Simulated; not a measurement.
## La on Cu(100): change of the work function

Aim: the work function of Cu(100) at several coverages of La (hollow site), and the dipole that each adsorbate carries.

Main program and level: unnamed code; plane-wave DFT, PBE, built-in PAW.

### 1. Set-up

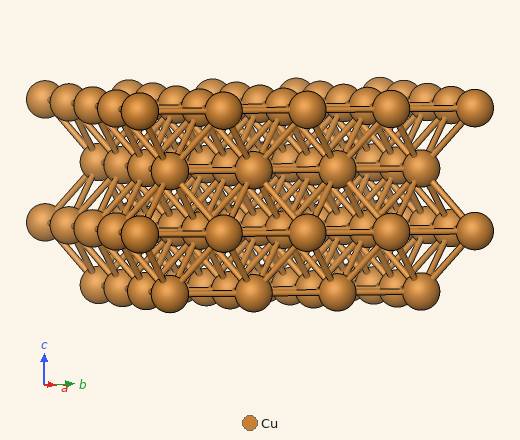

Start, viewed from the side, with the c axis up; copper orange. 4×4×1 cells are drawn. Some periodic images of atoms are drawn too.

The cell holds 4 atoms: 4 Cu. Its edges and angles: a = 2.553 Å, b = 2.553 Å, c = 23.415 Å, α = 90.0°, β = 90.0°, γ = 90.0°. Vacuum lies along c.

### 2. The clean slab

The bare slab comes first, as the zero from which every change is counted. The two lowest layers are held at bulk places and the upper ones relax. The dipole correction removes the false field that a one-sided slab makes across the periodic vacuum, so each face gets a flat vacuum level of its own.

The input, input.yaml:

```yaml
crystal:
  lattice:
    - [2.5526554801, 0.0, 0.0]
    - [0.0, 2.5526554801, 0.0]
    - [0.0, 0.0, 23.415]
  atoms:
    - { symbol: Cu, position: [0.5, 0.5, 0.3843689942] }
    - { symbol: Cu, position: [0.0, 0.0, 0.4614563314] }
    - { symbol: Cu, position: [0.5, 0.5, 0.5385436686] }
    - { symbol: Cu, position: [0.0, 0.0, 0.6156310058] }
kpoints:
  mp_grid: { grid: [12, 12, 1] }
hamiltonian:
  xc: pbe
scf:
  occupations: { method: fermi_dirac, width: 0.1 }
  convergence: { dr2_threshold: 1.0e-08 }
efield:
  axis: 3
  dipole_correction: true
  ramp_position: 0.97
  ramp_width: 0.06
relax:
  f_tol: 0.02
  max_steps: 60
  constraints: [{ sites: [0, 1] }]
output:
  write_potential: true
  write_density: true
  volumetric_format: npy
```

Run with:

```console
$ dft run input.yaml --threads 4 --pin off --max-ram 16384MiB --backend cpu --events-out ev --progress --plain --runs-dir out
```

Numbers of over 12 decimals in the logs are rounded to 6 here.

The program printed:

```text
Engine: dft, aarch64-unknown-linux-gnu
Pseudopotentials: kind: paw
Pseudopotential: Cu, paw, valence charge 19, recommended cutoff 420 eV (normal), Cu.paw
Functional definition: PBE
  parameter kappa = 0.804
  parameter beta = 0.066725
  exchange = pbe_x(kappa = kappa, mu = beta*pi^2/3)
  correlation = pbe_c(beta = beta)
Crystal: 4 atoms, lattice volume = 152.573 Å³
Basis set: ecut = 420 eV, 3011 PW (Γ), exchange–correlation on 36×36×320 points (8 copies of the dense FFT grid, shifted against one another)
Bands: 46, of which v1, the nominal top of the filled ones, is band 38 counted from 1 (37 counted from 0)
Symmetry: 8 space group operations
k-points: 28 of 144
Non-local potential: Cu, projectors of the file, l = 0: 3, l = 1: 2, l = 2: 3, l = 3: 1
PAW form: soft (Blöchl's): semilocal exchange-correlation on the pseudo side does not see the compensation charge
PAW one-centre angular grid: Cu, 590 points (default); XC on 64 Gauss nodes
Initial density: superposition of atomic densities (neutral atoms: chi_scale 0, normalization atom), corrected by the library's trained network
Initial wavefunctions: pseudopotential atomic-orbital guess
Functional: x = pbe(κ = 0.804, μ = 0.219515), c = pbe(β = 0.066725)
SCF iter   1: F=—  HF=-26499.487320 eV  |F-HF|=—  |Δ(HF+E_count)|=         —  Δρ=1.44e-3  dr2=1.11e-2  ethr=1.77e-3  p=-0.000 e·Å  D=-7.17e-15 V/Å  ΔV_dip=0.00 eV  dr2_dipole=9.36e-9  V_vac-E_F(+/−)=4.49/4.49 eV  ⟨swp⟩=8.7  Hψ=5648  notcnv=0  defer=4
efield: sawtooth ramp at fractional position 0.9700 (set: `efield.ramp_position`, or a place that a band, a saddle search or an elastic batch's reference lends), width 0.0600; the density the first Hamiltonian is built on has a dipole p = -0.000 e·Å; the dipole correction subtracts the counter field D = -7.17e-15 V/Å, which shifts the + side's vacuum level by +0.00 eV against the − side's; the planar-averaged density in the ramp window peaks in size at 3.2e-5 e/Å³
preconditioner: auto → LDOS  [metal: Δε(μ)=0.060 eV  Ē_g=8.062 eV  σ=0.100 eV  W_gap=0.15  n_scr=18 (ndim 8)  ℏωp=19.9 eV  f_vac=0.639  D(μ)=1.29/eV (n_scr^D=8)  β→1.0]
SCF iter   2: F=—  HF=-26499.492234 eV  |F-HF|=—  |Δ(HF+E_count)|=   4.91e-3  Δρ=1.83e-3  dr2=4.23e-3  ethr=1.46e-5  p=-0.000 e·Å  D=-6.15e-6 V/Å  ΔV_dip=0.00 eV  dr2_dipole=8.99e-8  V_vac-E_F(+/−)=4.58/4.58 eV  ⟨swp⟩=2.9  Hψ=2867  notcnv=0  defer=39
SCF iter   3: F=—  HF=-26499.491934 eV  |F-HF|=—  |Δ(HF+E_count)|=   3.00e-4  Δρ=1.46e-3  dr2=1.64e-3  ethr=5.57e-6  p=-0.000 e·Å  D=-3.99e-5 V/Å  ΔV_dip=0.00 eV  dr2_dipole=2.09e-7  V_vac-E_F(+/−)=4.57/4.57 eV  ⟨swp⟩=2.5  Hψ=2210  notcnv=0  defer=39
SCF iter   4: F=—  HF=-26499.491508 eV  |F-HF|=—  |Δ(HF+E_count)|=   4.25e-4  Δρ=1.91e-4  dr2=1.24e-4  ethr=2.16e-6  p=0.000 e·Å  D=2.29e-5 V/Å  ΔV_dip=-0.00 eV  dr2_dipole=3.76e-9  V_vac-E_F(+/−)=4.57/4.57 eV  ⟨swp⟩=2.0  Hψ=1832  notcnv=0  defer=39
SCF iter   5: F=—  HF=-26499.491515 eV  |F-HF|=—  |Δ(HF+E_count)|=   6.70e-6  Δρ=1.10e-4  dr2=2.44e-5  ethr=1.63e-7  p=-0.000 e·Å  D=-1.13e-5 V/Å  ΔV_dip=0.00 eV  dr2_dipole=1.49e-9  V_vac-E_F(+/−)=4.58/4.58 eV  ⟨swp⟩=2.1  Hψ=1761  notcnv=0  defer=39
SCF iter   6: F=—  HF=-26499.491522 eV  |F-HF|=—  |Δ(HF+E_count)|=   7.00e-6  Δρ=1.05e-4  dr2=1.04e-5  ethr=3.21e-8  p=0.000 e·Å  D=2.18e-5 V/Å  ΔV_dip=-0.00 eV  dr2_dipole=1.22e-8  V_vac-E_F(+/−)=4.58/4.58 eV  ⟨swp⟩=2.0  Hψ=1843  notcnv=0  defer=39
SCF iter   7: F=—  HF=-26499.491515 eV  |F-HF|=—  |Δ(HF+E_count)|=   7.04e-6  Δρ=2.78e-5  dr2=8.10e-7  ethr=1.37e-8  p=0.000 e·Å  D=4.93e-6 V/Å  ΔV_dip=-0.00 eV  dr2_dipole=2.35e-11  V_vac-E_F(+/−)=4.58/4.58 eV  ⟨swp⟩=2.1  Hψ=1733  notcnv=0  defer=39
SCF iter   8: F=—  HF=-26499.491526 eV  |F-HF|=—  |Δ(HF+E_count)|=   1.13e-5  Δρ=2.01e-5  dr2=4.10e-7  ethr=1.07e-9  p=0.000 e·Å  D=3.53e-6 V/Å  ΔV_dip=-0.00 eV  dr2_dipole=2.39e-9  V_vac-E_F(+/−)=4.58/4.58 eV  ⟨swp⟩=2.0  Hψ=1851  notcnv=0  defer=39
SCF iter   9: F=—  HF=-26499.491526 eV  |F-HF|=—  |Δ(HF+E_count)|=   1.27e-7  Δρ=8.58e-6  dr2=8.09e-8  ethr=5.39e-10  p=0.000 e·Å  D=5.33e-7 V/Å  ΔV_dip=-0.00 eV  dr2_dipole=3.71e-10  V_vac-E_F(+/−)=4.58/4.58 eV  ⟨swp⟩=2.0  Hψ=1812  notcnv=0  defer=39
SCF iter  10: F=-26499.491526 eV  HF=-26499.491526 eV  |F-HF|=5.55e-8  |Δ(HF+E_count)|=   3.77e-8  Δρ=1.16e-6  dr2=1.64e-9  ethr=1.32e-11  p=0.000 e·Å  D=2.47e-7 V/Å  ΔV_dip=-0.00 eV  dr2_dipole=7.83e-12  V_vac-E_F(+/−)=4.58/4.58 eV  ⟨swp⟩=8.1  Hψ=9194  notcnv=0
SCF 1 converged in 10 iterations: F = -26499.491526 eV  dr2 = 1.64e-9
  greatest PAW one-centre occupation: 1.000 electrons in one spin orbital (limit 2), on the Cu atom at site 3 (counted from 0), in its partial waves of l = 0
relax step   1: F+E_penalty+E_count = -26499.49152650 eV  Δ(F+E_penalty+E_count) = +0.000e0 eV  max|allowed force component| = 2.181e-1 eV/Å  Δτ_max = 0.0000 Å  (10 SCF iters, accepted)
Initial density: handed on by an earlier stage of this run
Initial wavefunctions: those handed on with the density
iter 1 solved again at ethr=4.94e-7 eV; its pass at ethr=3.10e-3 eV (dr2=3.76e-4 eV) is discarded
SCF iter   1: F=—  HF=-26499.493642 eV  |F-HF|=—  |Δ(HF+E_count)|=         —  Δρ=7.18e-4  dr2=3.81e-4  ethr=4.94e-7  p=0.000 e·Å  D=6.55e-7 V/Å  ΔV_dip=-0.00 eV  dr2_dipole=5.33e-7  V_vac-E_F(+/−)=4.58/4.58 eV  ⟨swp⟩=2.8  Hψ=4247  notcnv=0  defer=52
efield: sawtooth ramp at fractional position 0.9700 (set: `efield.ramp_position`, or a place that a band, a saddle search or an elastic batch's reference lends), width 0.0600; the density the first Hamiltonian is built on has a dipole p = 0.000 e·Å; the dipole correction subtracts the counter field D = 6.55e-7 V/Å, which shifts the + side's vacuum level by -0.00 eV against the − side's; the planar-averaged density in the ramp window peaks in size at 2.3e-5 e/Å³
preconditioner: auto → LDOS  [metal: Δε(μ)=0.090 eV  Ē_g=8.129 eV  σ=0.100 eV  W_gap=0.22  n_scr=18 (ndim 8)  ℏωp=19.9 eV  f_vac=0.638  D(μ)=1.28/eV (n_scr^D=8)  β→1.0]
SCF iter   2: F=—  HF=-26499.493463 eV  |F-HF|=—  |Δ(HF+E_count)|=   1.80e-4  Δρ=1.93e-4  dr2=8.92e-5  ethr=4.94e-7  p=0.000 e·Å  D=2.69e-4 V/Å  ΔV_dip=-0.01 eV  dr2_dipole=1.27e-5  V_vac-E_F(+/−)=4.58/4.58 eV  ⟨swp⟩=2.1  Hψ=2198  notcnv=0  defer=52
SCF iter   3: F=—  HF=-26499.493458 eV  |F-HF|=—  |Δ(HF+E_count)|=   4.73e-6  Δρ=1.84e-4  dr2=3.53e-5  ethr=1.17e-7  p=0.000 e·Å  D=1.03e-4 V/Å  ΔV_dip=-0.00 eV  dr2_dipole=5.88e-7  V_vac-E_F(+/−)=4.58/4.58 eV  ⟨swp⟩=2.0  Hψ=1859  notcnv=0  defer=52
SCF iter   4: F=—  HF=-26499.493455 eV  |F-HF|=—  |Δ(HF+E_count)|=   2.82e-6  Δρ=9.12e-5  dr2=8.65e-6  ethr=4.64e-8  p=0.000 e·Å  D=1.63e-4 V/Å  ΔV_dip=-0.00 eV  dr2_dipole=1.04e-7  V_vac-E_F(+/−)=4.58/4.58 eV  ⟨swp⟩=2.0  Hψ=1849  notcnv=0  defer=52
SCF iter   5: F=—  HF=-26499.493458 eV  |F-HF|=—  |Δ(HF+E_count)|=   3.12e-6  Δρ=2.20e-5  dr2=5.03e-7  ethr=1.14e-8  p=0.000 e·Å  D=1.56e-4 V/Å  ΔV_dip=-0.00 eV  dr2_dipole=1.16e-8  V_vac-E_F(+/−)=4.58/4.58 eV  ⟨swp⟩=2.0  Hψ=1786  notcnv=0  defer=52
SCF iter   6: F=—  HF=-26499.493458 eV  |F-HF|=—  |Δ(HF+E_count)|=   2.31e-7  Δρ=1.23e-5  dr2=1.50e-7  ethr=6.62e-10  p=0.000 e·Å  D=1.63e-4 V/Å  ΔV_dip=-0.00 eV  dr2_dipole=2.72e-9  V_vac-E_F(+/−)=4.58/4.58 eV  ⟨swp⟩=2.0  Hψ=1850  notcnv=0  defer=52
SCF iter   7: F=-26499.493458 eV  HF=-26499.493458 eV  |F-HF|=7.91e-9  |Δ(HF+E_count)|=   8.22e-8  Δρ=2.24e-6  dr2=5.36e-9  ethr=1.32e-11  p=0.000 e·Å  D=1.65e-4 V/Å  ΔV_dip=-0.00 eV  dr2_dipole=5.96e-12  V_vac-E_F(+/−)=4.58/4.58 eV  ⟨swp⟩=8.1  Hψ=9402  notcnv=0
SCF 2 converged in 7 iterations: F = -26499.493458 eV  dr2 = 5.36e-9
  greatest PAW one-centre occupation: 1.000 electrons in one spin orbital (limit 2), on the Cu atom at site 0 (counted from 0), in its partial waves of l = 0
relax step   2: F+E_penalty+E_count = -26499.49345845 eV  Δ(F+E_penalty+E_count) = -1.932e-3 eV  max|allowed force component| = 1.395e-1 eV/Å  Δτ_max = 0.0117 Å  (7 SCF iters, accepted)
SCF iter   1: F=—  HF=-26499.495296 eV  |F-HF|=—  |Δ(HF+E_count)|=         —  Δρ=1.19e-3  dr2=9.92e-4  ethr=1.36e-5  p=0.000 e·Å  D=1.65e-4 V/Å  ΔV_dip=-0.00 eV  dr2_dipole=3.18e-9  V_vac-E_F(+/−)=4.58/4.58 eV  ⟨swp⟩=3.2  Hψ=3121  notcnv=0  defer=52
efield: sawtooth ramp at fractional position 0.9700 (set: `efield.ramp_position`, or a place that a band, a saddle search or an elastic batch's reference lends), width 0.0600; the density the first Hamiltonian is built on has a dipole p = 0.000 e·Å; the dipole correction subtracts the counter field D = 1.65e-4 V/Å, which shifts the + side's vacuum level by -0.00 eV against the − side's; the planar-averaged density in the ramp window peaks in size at 2.2e-5 e/Å³
preconditioner: auto → LDOS  [metal: Δε(μ)=0.088 eV  Ē_g=8.129 eV  σ=0.100 eV  W_gap=0.21  n_scr=18 (ndim 8)  ℏωp=19.9 eV  f_vac=0.638  D(μ)=1.29/eV (n_scr^D=8)  β→1.0]
SCF iter   2: F=—  HF=-26499.494825 eV  |F-HF|=—  |Δ(HF+E_count)|=   4.71e-4  Δρ=3.85e-4  dr2=2.55e-4  ethr=1.31e-6  p=0.000 e·Å  D=5.86e-4 V/Å  ΔV_dip=-0.01 eV  dr2_dipole=3.47e-5  V_vac-E_F(+/−)=4.57/4.58 eV  ⟨swp⟩=2.0  Hψ=2546  notcnv=0  defer=52
SCF iter   3: F=—  HF=-26499.494799 eV  |F-HF|=—  |Δ(HF+E_count)|=   2.58e-5  Δρ=4.05e-4  dr2=1.71e-4  ethr=3.36e-7  p=0.000 e·Å  D=4.58e-4 V/Å  ΔV_dip=-0.01 eV  dr2_dipole=3.20e-6  V_vac-E_F(+/−)=4.57/4.58 eV  ⟨swp⟩=2.2  Hψ=2080  notcnv=0  defer=52
SCF iter   4: F=—  HF=-26499.494776 eV  |F-HF|=—  |Δ(HF+E_count)|=   2.40e-5  Δρ=6.85e-5  dr2=6.36e-6  ethr=2.25e-7  p=0.000 e·Å  D=4.56e-4 V/Å  ΔV_dip=-0.01 eV  dr2_dipole=2.49e-7  V_vac-E_F(+/−)=4.57/4.58 eV  ⟨swp⟩=2.0  Hψ=1803  notcnv=0  defer=52
SCF iter   5: F=—  HF=-26499.494796 eV  |F-HF|=—  |Δ(HF+E_count)|=   2.04e-5  Δρ=2.59e-5  dr2=9.69e-7  ethr=8.37e-9  p=0.000 e·Å  D=4.76e-4 V/Å  ΔV_dip=-0.01 eV  dr2_dipole=9.11e-8  V_vac-E_F(+/−)=4.57/4.58 eV  ⟨swp⟩=2.9  Hψ=1992  notcnv=0  defer=52
SCF iter   6: F=—  HF=-26499.494796 eV  |F-HF|=—  |Δ(HF+E_count)|=   1.95e-7  Δρ=7.49e-6  dr2=6.43e-8  ethr=1.27e-9  p=0.000 e·Å  D=4.75e-4 V/Å  ΔV_dip=-0.01 eV  dr2_dipole=4.70e-9  V_vac-E_F(+/−)=4.57/4.58 eV  ⟨swp⟩=2.0  Hψ=1717  notcnv=0  defer=52
SCF iter   7: F=—  HF=-26499.494796 eV  |F-HF|=—  |Δ(HF+E_count)|=   2.25e-7  Δρ=3.81e-6  dr2=1.47e-8  ethr=1.32e-11  p=0.000 e·Å  D=4.89e-4 V/Å  ΔV_dip=-0.01 eV  dr2_dipole=1.12e-10  V_vac-E_F(+/−)=4.57/4.58 eV  ⟨swp⟩=9.8  Hψ=9018  notcnv=0
SCF iter   8: F=—  HF=-26499.494796 eV  |F-HF|=—  |Δ(HF+E_count)|=   7.59e-8  Δρ=3.61e-6  dr2=1.52e-8  ethr=1.32e-11  p=0.000 e·Å  D=4.94e-4 V/Å  ΔV_dip=-0.01 eV  dr2_dipole=3.72e-10  V_vac-E_F(+/−)=4.57/4.58 eV  ⟨swp⟩=9.1  Hψ=8386  notcnv=0
SCF iter   9: F=-26499.494796 eV  HF=-26499.494796 eV  |F-HF|=1.08e-9  |Δ(HF+E_count)|=   1.26e-8  Δρ=1.23e-6  dr2=2.58e-9  ethr=1.32e-11  p=0.000 e·Å  D=4.96e-4 V/Å  ΔV_dip=-0.01 eV  dr2_dipole=1.01e-10  V_vac-E_F(+/−)=4.57/4.58 eV  ⟨swp⟩=6.8  Hψ=8438  notcnv=0
SCF 3 converged in 9 iterations: F = -26499.494796 eV  dr2 = 2.58e-9
relax step   3: F+E_penalty+E_count = -26499.49479638 eV  Δ(F+E_penalty+E_count) = -1.338e-3 eV  max|allowed force component| = 2.096e-3 eV/Å  Δτ_max = 0.0196 Å  (9 SCF iters, accepted)
NSCF: frozen V_eff on 28 k-points
the band table was solved once a step of the walk had ended and its energy, with any forces and stress, was formed, with the checks that follow a solve (6803 applications of the Hamiltonian). They found nothing against the state; the energy, forces and stress were not computed again (output.eigenvalues in the input reference)
WARN: The output density's exchange-correlation potential varies sharply where the density is thin. Do not read a vacuum level from v_tot or v_xc, or from such a field of the output density. On a cell that repeats whose density bears no net charge and no dipole along the vacuum's axis use v_es (v_loc + v_h of the components); under efield.dipole_correction with no amplitude use v_es + v_field, which holds any externa [...]
SCF converged after 9 iterations
Free energy (F): -26499.494796 eV
Harris-Foulkes:  -26499.494796 eV  (|F-HF|=1.08e-9)
Internal energy: -26499.450325 eV  (E = F + TS)
E sigma→0 (E₀):  -26499.472561 eV
Entropy (-TS):   -0.044472 eV (-11.118 meV/atom)
Fermi energy:    2.077824 eV
Dipole field:    D = 0.000480 V/Å  (p = 0.000405 e·Å, saw-weighted, corrected)
Work function:   Φ+ = 4.5707 eV   Φ− = 4.5819 eV
Levels:          The Fermi level and band energies are counted from a zero that moves with the ramp; work functions are not
--- Per-component energies (eV) ---
  E_band       = -2536.166481
  E_kinetic    = 1198.309528
  E_local      = -168854.316736  (includes V_loc(G=0)·N_el)
  E_nonlocal   = 1567.140432
  E_hartree    = 82915.850747
  E_xc         = -355.051919
  E_vxc        = -457.887175  (∫ρ·V_xc dr)
  E_paw        = -6658.907342  (= ΣΔE_a)
  E_vpaw       = -1821.114881  (= ΣTr[D̂ρ^β])
  E_aug_tail   = 0.001125  (compensation charges beyond the density's cutoff)
  E_efield     = 0.000000  (sawtooth field / dipole correction)
  E_vefield    = -0.000313  (∫n·V_field dr)
  E_ewald      = 63687.523840
  E_smearing   = -0.044472  (= −TS)
  E_closure    = -0.000000  (closes the sum)
  Σ components = -26499.494796   (vs F -26499.494796, Δ=0.00e0)
--- Forces (eV/Å), atoms counted from 1 ---
  atom   1  Cu     0.00000000     0.00000000     0.10441413
  atom   2  Cu    -0.00000000     0.00000000    -0.10661282
  atom   3  Cu     0.00000000     0.00000000     0.00010979
  atom   4  Cu     0.00000000     0.00000000     0.00209603
  max |Σ_I F_I| component: 7.12e-6 eV/Å
--- Band table (eV; the first three rows and the last of 28) ---
  k-point 0: bands = [... 34 lower, 0.3997, 0.6183, 0.6474, 0.6474, 0.6479, 1.6164, 3.1949, 6.4525, ... 4 higher]
  k-point 1: bands = [... 34 lower, 0.4671, 0.5052, 0.5494, 0.6055, 0.6780, 1.9009, 3.5303, 6.6065, ... 4 higher]
  k-point 2: bands = [... 34 lower, 0.4625, 0.4862, 0.5546, 0.6159, 0.6727, 2.5350, 4.3478, 7.0666, ... 4 higher]
  k-point 27: bands = [... 34 lower, 1.0039, 1.0231, 4.5597, 4.5597, 6.7457, 6.7457, 9.5125, 9.5174, ... 4 higher]
--- Relaxed structure (3 steps of the walk, 3 accepted, 0 SCFs on fresh bases) ---
  F+E_penalty+E_count = -26499.49479638 eV   max|allowed force component| = 2.096e-3 eV/Å
  atoms:
    - { symbol: Cu, position: [0.5, 0.5, 0.384369] }
    - { symbol: Cu, position: [0.0, 0.0, 0.461456] }
    - { symbol: Cu, position: [0.5, 0.5, 0.539882] }
    - { symbol: Cu, position: [0, 0.0, 0.615758] }
```

Wall time 20 s (4 threads of Arm Neoverse V1, shared host); peak memory 0.51 GiB.

The steps of the relaxation:

| step | energy less that of the first step (eV) | largest force component (eV/Å) |
| --- | --- | --- |
| 1 | 0.0000 | 0.2181 |
| 2 | -0.0019 | 0.1395 |
| 3 | -0.0033 | 0.0021 |

The run keeps the 8 symmetry operations that it works with, so distortions that break them were not tested.

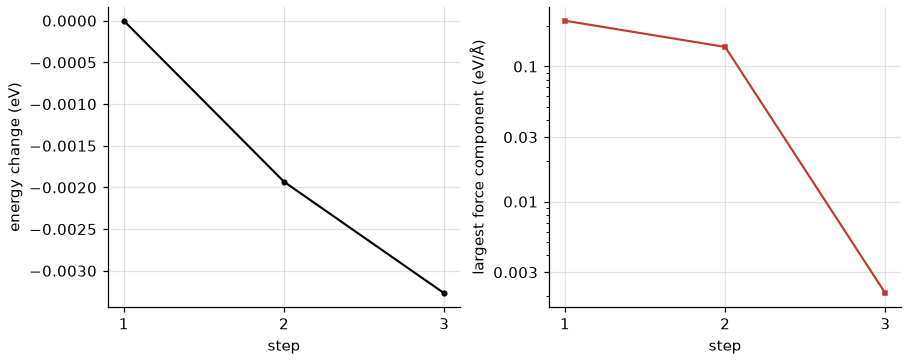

Energy and largest force along the relaxation.

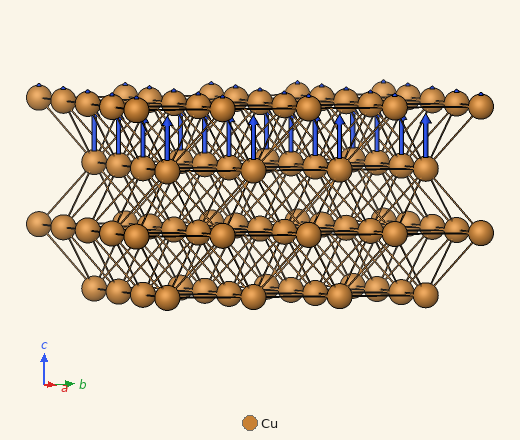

Displacements in the relaxation, exaggerated; the longest in the cell stands for 0.03 Å. 4×4×1 cells are drawn. Some periodic images of atoms are drawn too.

The atoms that moved most (Å):

```csv
atom,dx,dy,dz,length
Cu3,0.000,0.000,0.031,0.031
```

The relaxed structure:

```xyz
4
Lattice="2.5527 0.0000 0.0000 0.0000 2.5527 0.0000 0.0000 0.0000 23.4150" Properties=species:S:1:pos:R:3
Cu    1.2763    1.2763    9.0000
Cu    0.0000    0.0000   10.8050
Cu    1.2763    1.2763   12.6413
Cu    0.0000    0.0000   14.4180
```

Numbers from this step:

```yaml
energy_at_zero_smearing: -26499.4726 eV
work_function_upper_face: 4.571 eV
dipole_along_the_normal: 4.05e-4 e·Å
```

Running mean over 1.805 Å of the planar mean; the ramp of the sawtooth is left out. Table of electron's electrostatic potential energy less the Fermi level by z:

```csv
z (Å),electron's electrostatic potential energy less the Fermi level (eV)
3,4.58
4,4.58
5,4.58
6,4.54
7,4.10
8,-1.44
9,-8.30
10,-8.72
11,-8.72
12,-8.55
13,-8.94
14,-8.80
15,-5.53
16,3.08
17,4.46
18,4.56
19,4.57
20,4.57
```

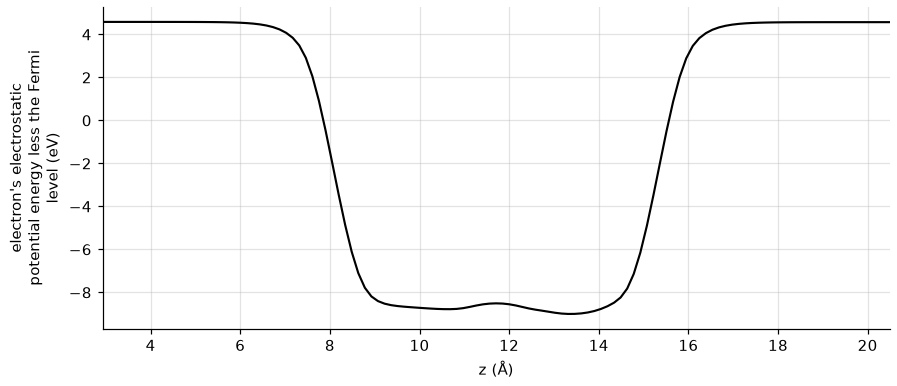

Electron's electrostatic potential energy less the Fermi level, plotted against z.

The relaxation took 3 steps and lowered the energy by 0.0033 eV; the largest force on the free atoms ends at 0.0021 eV/Å.

The work function of the upper face is 4.57 eV.

[end of part 1 of 4]

[Logs are printed without paths, hosts, clocks, repeated set-up lines and the standing remarks that a program may print on its own settings, such as how far it seeks lower states.]

[Hosts, paths, dates, database ids (printed as entryN), source tags and the programs' standing remarks are cut or masked in the printed files.]

[Maps of the electrostatic potential energy from the program leave out the sawtooth potential of an applied field or a dipole correction, so their vacuum need not be flat; planar profiles and work functions include it.]
